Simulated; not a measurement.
# CuO: relaxing cell and atoms

Aim: for CuO, one run (relaxing cell and atoms).

Method: DFT r2SCAN, scalar-relativistic, plane waves, PAW.

### Step 1. The starting structure

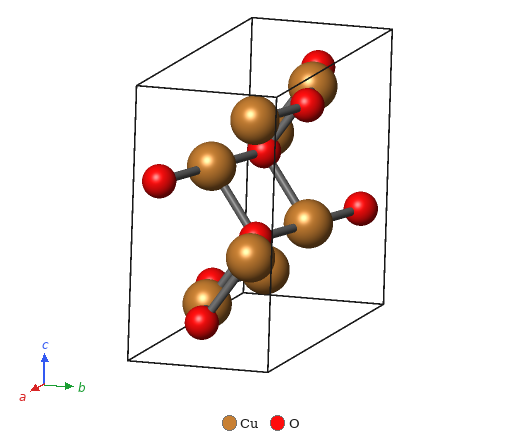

Start, viewed slightly off an axis; copper orange, oxygen red.

Coordinates:

```cif
data_structure
_symmetry_space_group_name_H-M 'P 1'
_symmetry_Int_Tables_number 1
_cell_length_a 7.5143
_cell_length_b 3.4182
_cell_length_c 6.3488
_cell_angle_alpha 90.000
_cell_angle_beta 95.180
_cell_angle_gamma 90.000
_cell_volume 162.41
loop_
_atom_site_label
_atom_site_type_symbol
_atom_site_fract_x
_atom_site_fract_y
_atom_site_fract_z
_atom_site_occupancy
Cu1 Cu 0.12500 0.25000 0.12500 1
Cu2 Cu 0.62500 0.25000 0.62500 1
Cu3 Cu 0.37500 0.75000 0.37500 1
Cu4 Cu 0.87500 0.75000 0.87500 1
Cu5 Cu 0.87500 0.75000 0.37500 1
Cu6 Cu 0.37500 0.75000 0.87500 1
Cu7 Cu 0.12500 0.25000 0.62500 1
Cu8 Cu 0.62500 0.25000 0.12500 1
O1 O 0.87500 0.41800 0.12500 1
O2 O 0.37500 0.41800 0.62500 1
O3 O 0.12500 0.91800 0.37500 1
O4 O 0.62500 0.91800 0.87500 1
O5 O 0.62500 0.58200 0.37500 1
O6 O 0.12500 0.58200 0.87500 1
O7 O 0.87500 0.08200 0.62500 1
O8 O 0.37500 0.08200 0.12500 1
```

### Step 2. Relaxing cell and atoms: CuO, moments +−−++−+−, 5 GPa

input.yaml reads:

```yaml
crystal:
  lattice:
    - [5.5550235458, 0.0, -5.0602701244]
    - [0.0, 3.4182, 0.0]
    - [3.8341764542, 0.0, 5.0602701244]
  atoms:
    - { symbol: Cu, position: [0.125, 0.25, 0.125], spin: 0.7 }
    - { symbol: Cu, position: [0.625, 0.25, 0.625], spin: -0.7 }
    - { symbol: Cu, position: [0.375, 0.75, 0.375], spin: -0.7 }
    - { symbol: Cu, position: [0.875, 0.75, 0.875], spin: 0.7 }
    - { symbol: Cu, position: [0.875, 0.75, 0.375], spin: 0.7 }
    - { symbol: Cu, position: [0.375, 0.75, 0.875], spin: -0.7 }
    - { symbol: Cu, position: [0.125, 0.25, 0.625], spin: 0.7 }
    - { symbol: Cu, position: [0.625, 0.25, 0.125], spin: -0.7 }
    - { symbol: O, position: [0.875, 0.418, 0.125] }
    - { symbol: O, position: [0.375, 0.418, 0.625] }
    - { symbol: O, position: [0.125, 0.918, 0.375] }
    - { symbol: O, position: [0.625, 0.918, 0.875] }
    - { symbol: O, position: [0.625, 0.582, 0.375] }
    - { symbol: O, position: [0.125, 0.582, 0.875] }
    - { symbol: O, position: [0.875, 0.082, 0.625] }
    - { symbol: O, position: [0.375, 0.082, 0.125] }
magnetization:
  spin_polarized: true
scf:
  occupations: { method: gaussian, width: 0.02 }
output:
  forces: true
  stress: true
  eigenvalues: true
  populations: true
hamiltonian:
  xc: r2scan
kpoints:
  mp_grid: { grid: [4, 7, 5] }
relax:
  f_tol: 0.01
  max_steps: 60
  cell: { stress_tol: 0.05, p_target: 5 }
```

The run is started by

```
$ dft run input.yaml --threads 16 --pin off --max-ram 24576MiB --backend cpu --events-out ev --progress --plain --runs-dir out
```

Standard output:

```text
Warning: RAYON_NUM_THREADS=16 ignored (pool sized by the plan → 16); use --threads N
Engine: dft, x86_64-unknown-linux-gnu
Pseudopotentials: kind: paw
Pseudopotential: Cu, paw, valence charge 19, recommended cutoff 500 eV (meta_gga), Cu.paw
Pseudopotential: O, paw, valence charge 6, recommended cutoff 500 eV (meta_gga), O.paw
Functional definition: r2SCAN
  parameter k0 = 0.174
  parameter k1 = 0.065
  parameter a1 = 4.9479
  exchange = r2scan_x(k0 = k0, k1 = k1, a1 = a1)
  correlation = r2scan_c
Crystal: 16 atoms, lattice volume = 162.405 Å³
Basis set: ecut = 500 eV, 4125 PW (Γ), exchange–correlation on 240×100×192 points (64 copies of the dense FFT grid, shifted against one another)
Bands: 124, of which v1, the nominal top of the filled ones, is band 100 counted from 1 (99 counted from 0)
Symmetry: 4 space group operations
Space group: P21/c (ITA 14), of the structure as read, at distance tolerance 5.5e-5 Å
Magnetic group: BNS 14.80 (UNI 87), of the structure as read, at distance tolerance 5.5e-5 Å
k-points: 44 of 140
Non-local potential: Cu, projectors of the file, l = 0: 3, l = 1: 2, l = 2: 3, l = 3: 1
Non-local potential: O, projectors of the file, l = 0: 2, l = 1: 2, l = 2: 1
PAW form: soft (Blöchl's): semilocal exchange-correlation on the pseudo side does not see the compensation charge
PAW frozen core: Cu, regenerated for the run's functional (the file was generated under x = pbe(κ = 0.804, μ = 0.2195149727645171), c = pbe(β = 0.06672455060314922))
PAW frozen core: O, regenerated for the run's functional (the file was generated under x = pbe(κ = 0.804, μ = 0.2195149727645171), c = pbe(β = 0.06672455060314922))
PAW one-centre angular grid: Cu, 590 points (default); XC on 160 Gauss nodes
PAW one-centre angular grid: O, 302 points (default); XC on 160 Gauss nodes
Initial density: superposition of atomic densities (chi_scale 0.1, normalization cell, long waves kept (reshape's long-wave potential 0.00 eV rms))
Starting moments: Σ|m| = 5.6 μB on 8 of 16 sites
Starting magnetic order: antiferromagnet; a translation exchanges its spin sublattices: spin-degenerate at every k-point
Initial wavefunctions: pseudopotential atomic-orbital guess
Functional: x = r2scan, c = r2scan; τ floored in thin density (d = 2e-4 eV/Å³)
iter 1 solved again at ethr=9.46e-4 eV; its pass at ethr=3.10e-3 eV (dr2=1.89e0 eV) is discarded
SCF iter   1: F=—  HF=-57586.294892 eV  |F-HF|=—  |Δ(HF+E_count)|=         —  Δρ=4.99e-2 (↑4.99e-2 ↓4.99e-2)  dr2=1.90e0  dr2_τ=9.38e-2  dr2_m=2.36e0  M=0.000 μB ∫|m|=3.206 μB  β_m=0.30  ethr=9.46e-4  ⟨swp⟩=1.8  Hψ=23722  notcnv=0
preconditioner: auto → Kerker (q_TF=auto, 2.825 Å⁻¹)  [metal: Δε(μ)=0.010 eV  Ē_g=13.225 eV  σ=0.020 eV  W_gap=0.28  n_scr=68 (ndim 8)  ℏωp=34.0 eV  f_vac=0.000  D(μ)=3.78/eV (n_scr^D=22)]
spin=Collinear: Kerker preconditioning applied to the charge; magnetization (m = ρ↑ − ρ↓) channel mixes plain (no charge-response kernel on spin).
SCF iter   2: F=—  HF=-57587.511074 eV  |F-HF|=—  |Δ(HF+E_count)|=    1.22e0  Δρ=3.06e-2 (↑3.06e-2 ↓3.06e-2)  dr2=9.32e-1  dr2_τ=3.30e-2  dr2_m=6.27e-1  M=0.000 μB ∫|m|=4.007 μB  β_m=0.30  ethr=9.46e-4  ⟨swp⟩=2.0  Hψ=8090  notcnv=0  κ⁻¹=1.0e0(r=1)
preconditioner: auto → Resta (q_TF=auto, 2.825 Å⁻¹)  ε∞=7.7  [insulator: Δε(μ)=0.043 eV  Ē_g=13.093 eV  σ=0.020 eV  W_gap=0.87  n_scr=68 (ndim 8)  ℏωp=34.0 eV  f_vac=0.000  D(μ)=0.66/eV (n_scr^D=2)  ε∞_Penn≈7.7]
spin=Collinear: Resta preconditioning applied to the charge; magnetization (m = ρ↑ − ρ↓) channel mixes plain (no charge-response kernel on spin).
SCF iter   3: F=—  HF=-57588.298261 eV  |F-HF|=—  |Δ(HF+E_count)|=   7.87e-1  Δρ=2.24e-2 (↑2.24e-2 ↓2.24e-2)  dr2=6.81e-1  dr2_τ=1.78e-2  dr2_m=2.41e-1  M=0.000 μB ∫|m|=4.495 μB  β_m=0.30  ethr=4.66e-4  ⟨swp⟩=2.0  Hψ=6483  notcnv=0  defer=846  κ⁻¹=1.6e-2(r=2)
[... 39 lines left out ...]
Internal energy: -57589.931042 eV  (E = F + TS)
E sigma→0 (E₀):  -57589.931042 eV
Fermi energy:    12.267340 eV
--- Per-component energies (eV) ---
  E_band       = -3699.606697
  E_kinetic    = 3781.813631
  E_local      = -38871.460658  (includes V_loc(G=0)·N_el)
  E_nonlocal   = 3528.644776
  E_hartree    = 16861.982205
  E_xc         = -1250.912989
  E_vxc        = -1827.648678  (∫ρ·V_xc dr)
  E_paw        = -14672.371049  (= ΣΔE_a)
  E_vpaw       = -4156.440074  (= ΣTr[D̂ρ^β])
  E_aug_tail   = 0.009328  (compensation charges beyond the density's cutoff)
  E_vtau       = 121.510681  (kinetic-family band-sum trace: ∫τ·v_τ [+ j·A + Jᵃ·Aᵃ] dr)
  E_ewald      = -26964.971894
  E_core_change = -2.664391  (= ΣΔE_core)
  E_smearing   = -0.000000  (= −TS)
  E_closure    = -0.000000  (closes the sum)
  Σ components = -57589.931042   (vs F -57589.931042, Δ=0.00e0)
--- Forces (eV/Å), atoms counted from 1 ---
  atom   1  Cu     0.00012820     0.00069463     0.00029648
  atom   2  Cu     0.00012820     0.00069463     0.00029648
  atom   3  Cu    -0.00012820    -0.00069463    -0.00029648
  atom   4  Cu    -0.00012820    -0.00069463    -0.00029648
  atom   5  Cu    -0.00012820     0.00069463    -0.00029648
  atom   6  Cu    -0.00012820     0.00069463    -0.00029648
  atom   7  Cu     0.00012820    -0.00069463     0.00029648
  atom   8  Cu     0.00012820    -0.00069463     0.00029648
  atom   9  O     -0.00058657     0.00092350     0.00092713
  atom  10  O     -0.00058657     0.00092350     0.00092713
  atom  11  O      0.00058657     0.00092350    -0.00092713
  atom  12  O      0.00058657     0.00092350    -0.00092713
  atom  13  O      0.00058657    -0.00092350    -0.00092713
  atom  14  O      0.00058657    -0.00092350    -0.00092713
  atom  15  O     -0.00058657    -0.00092350     0.00092713
  atom  16  O     -0.00058657    -0.00092350     0.00092713
  max |Σ_I F_I| component: 4.34e-19 eV/Å
--- Stress (GPa, compression-positive) ---
        4.967928       0.000000      -0.015331
        0.000000       5.021385      -0.000000
       -0.015376      -0.000000       4.990259
  P = ⅓ Tr σ = 4.9932 GPa (49.932 kbar)
--- Band table (eV; the first three rows and the last of 88) ---
[... 4 lines left out ...]
--- Relaxed structure (10 steps of the walk, 9 accepted, 1 SCFs on fresh bases) ---
  F+E_penalty+E_count = -57589.93104236 eV   max|allowed force component| = 9.271e-4 eV/Å   (the final SCF, on the basis selected at the relaxed cell)
  cell:  # Å, volume = 161.2168 Å³
    - [5.211940910906467, -1.1613790047744263e-17, -5.00796626386862]
    - [-5.657906710662507e-18, 3.598520742189795, 1.6339942217036848e-18]
    - [3.661132661683696, -3.927494162586441e-18, 5.0779579856471235]
  atoms:
    - { symbol: Cu, position: [0.12326773414450275, 0.2521105002631376, 0.12487383244519823] }
    - { symbol: Cu, position: [0.6232677341445028, 0.2521105002631376, 0.6248738324451982] }
    - { symbol: Cu, position: [0.37673226585549724, 0.7478894997368624, 0.3751261675548018] }
    - { symbol: Cu, position: [0.8767322658554972, 0.7478894997368624, 0.8751261675548019] }
    - { symbol: Cu, position: [0.8767322658554972, 0.7521105002631377, 0.375126167554802] }
    - { symbol: Cu, position: [0.37673226585549724, 0.7521105002631377, 0.875126167554802] }
    - { symbol: Cu, position: [0.12326773414450287, 0.24788949973686245, 0.6248738324451982] }
    - { symbol: Cu, position: [0.6232677341445029, 0.24788949973686245, 0.12487383244519812] }
    - { symbol: O, position: [0.8734962017344641, 0.44070495154672995, 0.12496440484196814] }
    - { symbol: O, position: [0.3734962017344641, 0.44070495154672995, 0.6249644048419681] }
    - { symbol: O, position: [0.12650379826553604, 0.94070495154673, 0.375035595158032] }
    - { symbol: O, position: [0.626503798265536, 0.94070495154673, 0.875035595158032] }
    - { symbol: O, position: [0.626503798265536, 0.55929504845327, 0.375035595158032] }
    - { symbol: O, position: [0.12650379826553593, 0.55929504845327, 0.875035595158032] }
    - { symbol: O, position: [0.8734962017344641, 0.05929504845327007, 0.6249644048419684] }
    - { symbol: O, position: [0.3734962017344641, 0.05929504845327007, 0.12496440484196825] }
--- Löwdin populations: 16 sites ---
  site symbol       q [e]    m [muB]
     0     Cu     17.9043     0.4941
     1     Cu     17.9043    -0.4941
     2     Cu     17.9043    -0.4941
     3     Cu     17.9043     0.4941
     4     Cu     17.9043     0.4941
     5     Cu     17.9043    -0.4941
     6     Cu     17.9043     0.4941
     7     Cu     17.9043    -0.4941
     8      O      6.9776     0.1923
     9      O      6.9776    -0.1923
    10      O      6.9776     0.1923
    11      O      6.9776    -0.1923
    12      O      6.9776    -0.1923
    13      O      6.9776     0.1923
    14      O      6.9776     0.1923
    15      O      6.9776    -0.1923
  spilling = 0.004726 (of n_electrons = 200.000000)
```

Wall time 82 s (16 threads of Intel Xeon 6975P-C (Granite Rapids), shared host); peak memory 3.4 GiB.

Relaxation path:

```csv
step,energy from step 1 (eV/cell),largest force component (eV/Å),pressure (GPa),volume (Å³)
1,0.0000,0.1682,-1.34,162.41
2,-0.0090,0.1186,1.98,159.49
3,0.0118,0.0460,5.26,157.51
4,-0.0119,0.0255,5.52,157.95
5,-0.0873,0.1267,5.13,160.13
6,-0.1254,0.0193,4.91,161.00
7,-0.1287,0.0054,4.98,161.09
8,-0.1297,0.0219,4.99,161.13
9,-0.1288,0.0048,5.02,161.09
10,-0.1327,0.0010,4.98,161.22
11,-0.1321,0.0009,4.99,161.22
```

Step 1 is the start. Step 11 repeats the geometry before it on a plane-wave basis chosen anew for that cell, so its energy need not be comparable with the rows above. Step 8 was tried and not accepted.

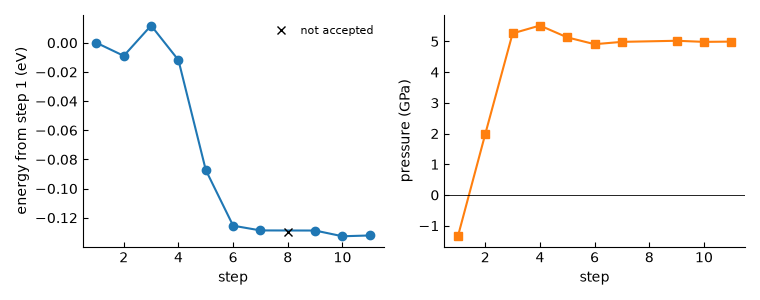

Energy and pressure along the relaxation.

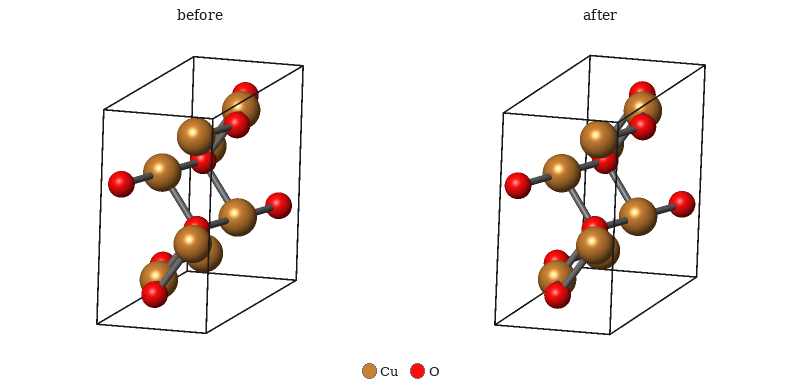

Before and after, at one scale.

«Before» is this run's own start.

|  | before | after | change |
| --- | --- | --- | --- |
| a (Å) | 7.514 | 7.228 | -3.8 % |
| b (Å) | 3.418 | 3.599 | +5.3 % |
| c (Å) | 6.349 | 6.260 | -1.4 % |
| β (°) | 95.18 | 98.07 | +3.0 % |
| volume (Å³/atom) | 10.15 | 10.08 | -0.7 % |
| shortest distance (Å) | 1.951 | 1.918 | -1.7 % |
| space group (0.01 Å) | C2/c | P2_1/c | changed |

Site by site:

```csv
atom,moment in the atom's sphere (μB),Löwdin electrons
Cu1,0.57,17.90
Cu2,-0.57,17.90
Cu3,-0.57,17.90
Cu4,0.57,17.90
Cu5,0.57,17.90
Cu6,-0.57,17.90
Cu7,0.57,17.90
Cu8,-0.57,17.90
O9,0.15,6.98
O10,-0.15,6.98
O11,0.15,6.98
O12,-0.15,6.98
O13,-0.15,6.98
O14,0.15,6.98
O15,0.15,6.98
O16,-0.15,6.98
```

The Löwdin counts miss 0.94 of the 200 electrons, which the atomic orbitals do not span, so they are no charges.

### Step 3. Results

```
step  volume (Å³/atom)  pressure (GPa)  energy (eV)  gap on the mesh (eV)  moment (μB/cell)  largest site moment (μB)  time
   2             10.08             5.0   -57589.931                  0.89              0.00                      0.57  82 s
```

**Reading.** Other magnetic orders or occupations could lie lower; they were not searched in full.

The gaps are Kohn-Sham values of a semilocal functional, not quasiparticle or optical gaps. Such gaps usually fall short of the measured ones.
